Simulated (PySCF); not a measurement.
# One shape, several levels: C5H12S (SMILES CCCCSC)

We compute a comparison of 6 runs (B2PLYP/6-31G*, B3LYP/6-31G*, M06-2X/6-31G*, PBE0/6-31G*, wB97X/6-31G*, SCS-MP2/6-31G*) of C5H12S. The job is set up through a Python script.

Program for the calculation: PySCF 2.14.0.

1 further run of the same task is left out (set aside as unsound or not needed).

### 1 The molecule

The species is C5H12S (18 atoms), meant as a singlet with charge 0. SMILES: `CCCCSC`. The C3–H12 distance was set to 2.406 Å, away from the relaxed value. At this shape a bond of the SMILES string is far longer than usual.

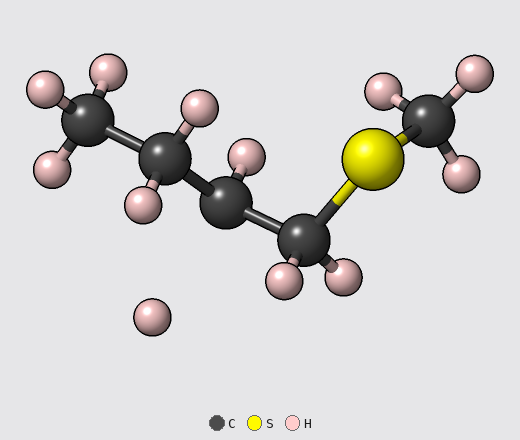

The structure, seen from a chosen angle (carbon dark grey, sulfur yellow, hydrogen pink).

### 2 The energy at B2PLYP/6-31G(d) (spherical functions) (run 1)

File input.py:

```python
from pyscf import gto, dft, mp

system = gto.M(
    atom=[
    ('C', (1.215003, 0.788675, 2.152902)),
    ('C', (1.304053, 1.030695, 0.651862)),
    ('C', (0.072683, 0.506535, -0.081758)),
    ('C', (0.144173, 0.763785, -1.579448)),
    ('S', (0.117313, 2.535725, -2.015838)),
    ('C', (-1.653637, 2.880235, -1.816798)),
    ('H', (0.347323, 1.293675, 2.572372)),
    ('H', (1.126743, -0.275195, 2.364482)),
    ('H', (2.104363, 1.164925, 2.652362)),
    ('H', (1.404743, 2.100245, 0.456792)),
    ('H', (2.194003, 0.537025, 0.254692)),
    ('H', (-0.126530, -1.865830, 0.267520)),
    ('H', (-0.823557, 0.975495, 0.331522)),
    ('H', (1.082333, 0.388735, -1.987728)),
    ('H', (-0.686327, 0.292255, -2.106128)),
    ('H', (-1.802827, 3.915965, -2.102458)),
    ('H', (-1.947917, 2.737905, -0.781158)),
    ('H', (-2.224657, 2.227725, -2.471978)),
],
    basis='6-31g*',
    max_memory=1860,
    verbose=3,
    charge=0,
)

myscf = dft.RKS(system, xc='0.53*HF + 0.47*B88, 0.73*LYP')
myscf.grids.level = 5
myscf.conv_tol = 1e-10
myscf.kernel()
if not myscf.converged:
    myscf = myscf.newton().run(myscf.mo_coeff, myscf.mo_occ)

pt = mp.MP2(myscf, frozen=10).run()
e_tot = myscf.e_tot + 0.27 * pt.e_corr
print('PT2 part  %.8f' % (0.27 * pt.e_corr))
print('E(%s) = %.9f' % ('B2PLYP', e_tot))
```

Run with:

```sh
$ OMP_NUM_THREADS=1 python input.py
```

Log:

```text
converged SCF energy = -595.074650239648
E(RMP2) = -596.07569731667  E_corr = -1.00104707702237
E(SCS-RMP2) = -596.076480941116  E_corr = -1.00183070146833
PT2 part  -0.27028271
E(B2PLYP) = -595.344932950
```

Wall time 82 s (1 thread of Intel Xeon at 2.70GHz, shared host); peak memory 0.63 GiB.

### 3 A single-point energy at B3LYP/6-31G(d) (spherical functions) (run 2)

File input.py:

```python
from pyscf import gto, dft

mol = gto.M(
    atom='''
C    1.215003   0.788675   2.152902
C    1.304053   1.030695   0.651862
C    0.072683   0.506535  -0.081758
C    0.144173   0.763785  -1.579448
S    0.117313   2.535725  -2.015838
C   -1.653637   2.880235  -1.816798
H    0.347323   1.293675   2.572372
H    1.126743  -0.275195   2.364482
H    2.104363   1.164925   2.652362
H    1.404743   2.100245   0.456792
H    2.194003   0.537025   0.254692
H   -0.126530  -1.865830   0.267520
H   -0.823557   0.975495   0.331522
H    1.082333   0.388735  -1.987728
H   -0.686327   0.292255  -2.106128
H   -1.802827   3.915965  -2.102458
H   -1.947917   2.737905  -0.781158
H   -2.224657   2.227725  -2.471978
''',
    charge=0,
    basis='6-31g*',
    spin=0,
    verbose=3,
    max_memory=1860,
)

ks = dft.RKS(mol)
ks.xc = 'b3lyp'
ks.conv_tol = 1e-10
ks.grids.level = 5
ks.kernel()
if not ks.converged:
    ks = ks.newton().run(ks.mo_coeff, ks.mo_occ)

etot = ks.e_tot
print('E(%s) = %.9f' % ('B3LYP', etot))
```

Run with:

```sh
$ OMP_NUM_THREADS=1 python input.py
```

Log:

```text
converged SCF energy = -595.783234240149
E(B3LYP) = -595.783234240
```

Wall time 86 s (1 thread of Intel Xeon at 2.70GHz, shared host); peak memory 0.63 GiB.

Runs 3 to 5 aren't shown in full; the table further down has their settings and results.

### 4 A single-point energy at SCS-MP2/6-31G(d) (spherical functions) (run 6)

File run.py:

```python
from pyscf import gto, scf, mp

mol = gto.M(
    atom='''
C      1.215003     0.788675     2.152902
C      1.304053     1.030695     0.651862
C      0.072683     0.506535    -0.081758
C      0.144173     0.763785    -1.579448
S      0.117313     2.535725    -2.015838
C     -1.653637     2.880235    -1.816798
H      0.347323     1.293675     2.572372
H      1.126743    -0.275195     2.364482
H      2.104363     1.164925     2.652362
H      1.404743     2.100245     0.456792
H      2.194003     0.537025     0.254692
H     -0.126530    -1.865830     0.267520
H     -0.823557     0.975495     0.331522
H      1.082333     0.388735    -1.987728
H     -0.686327     0.292255    -2.106128
H     -1.802827     3.915965    -2.102458
H     -1.947917     2.737905    -0.781158
H     -2.224657     2.227725    -2.471978
''',
    max_memory=1860,
    charge=0,
    basis='6-31g*',
    verbose=3,
    spin=0,
)

hf = scf.RHF(mol)
hf.conv_tol = 1e-10
hf.kernel()
if not hf.converged:
    hf = hf.newton().run(hf.mo_coeff, hf.mo_occ)

pt = mp.MP2(hf, frozen=10).run()
e_tot = hf.e_tot + 1.2 * pt.e_corr_os + pt.e_corr_ss / 3
print(f'total energy: {e_tot:.8f} hartree')
```

Run with:

```sh
$ OMP_NUM_THREADS=1 python run.py
```

Log:

```text
converged SCF energy = -593.635918282994
E(RMP2) = -594.435603835061  E_corr = -0.799685552067028
E(SCS-RMP2) = -594.435241262423  E_corr = -0.799322979429403
total energy: -594.43524126 hartree
```

Run time: 9.9 s. Hardware: 1 thread of Intel Xeon at 2.70GHz, shared host; peak memory 0.36 GiB.

### 5 The series

| run | level | frozen core orbitals | integration grid | energy (Eh) | dipole moment (D) of the reference | HOMO energy (eV) | LUMO energy (eV) | wall time |
| --- | --- | --- | --- | --- | --- | --- | --- | --- |
| 1 | B2PLYP/6-31G* (spherical functions) | 10 | 5 | -595.344933 | 1.95 | -7.09 | -1.22 | 82 s |
| 2 | B3LYP/6-31G* (spherical functions) | – | 5 | -595.783234 | 1.82 | -6.17 | -2.66 | 86 s |
| 3 | M06-2X/6-31G* (spherical functions) | – | 5 | -595.617540 | 1.59 | -7.31 | -1.71 | 2.4 min |
| 4 | PBE0/6-31G* (spherical functions) | – | 5 | -595.370762 | 1.71 | -6.38 | -2.49 | 78 s |
| 5 | wB97X/6-31G* (spherical functions) | – | 5 | -595.693194 | 1.75 | -8.53 | -0.51 | 2.1 min |
| 6 | SCS-MP2/6-31G* (spherical functions) | 10 | – | -594.435241 | 2.40 | -8.25 | 1.00 | 9.9 s |

### 6 What came out

```
                                           quantity          value
                                run 6: total energy  -594.43524 Eh
        run 6: dipole moment (Hartree–Fock density)         2.40 D
         run 6: HOMO energy (Hartree–Fock orbitals)       -8.25 eV
         run 6: LUMO energy (Hartree–Fock orbitals)        1.00 eV
       run 6: HOMO–LUMO gap (Hartree–Fock orbitals)        9.25 eV
run 6: correlation energy (10 core orbitals frozen)     -799.3 mEh
```

**Reading.** Over runs 1, 2, 3, 4, 5 the dipole moment (its size) runs from 1.59 D (M06-2X/6-31G*) to 1.95 D (B2PLYP/6-31G*). A double hybrid's value is that of its SCF part. Over runs 1, 2, 3, 4, 5 the HOMO–LUMO gap runs from 3.50 eV (B3LYP/6-31G*) to 8.02 eV (wB97X/6-31G*). Totals of different functionals can't be ranked against each other. In runs 1, 2, 3, 4, 5, 6 a closed-shell determinant meets a far-stretched bond, which it describes badly. All runs together took 8.7 min, the longest 2.4 min.
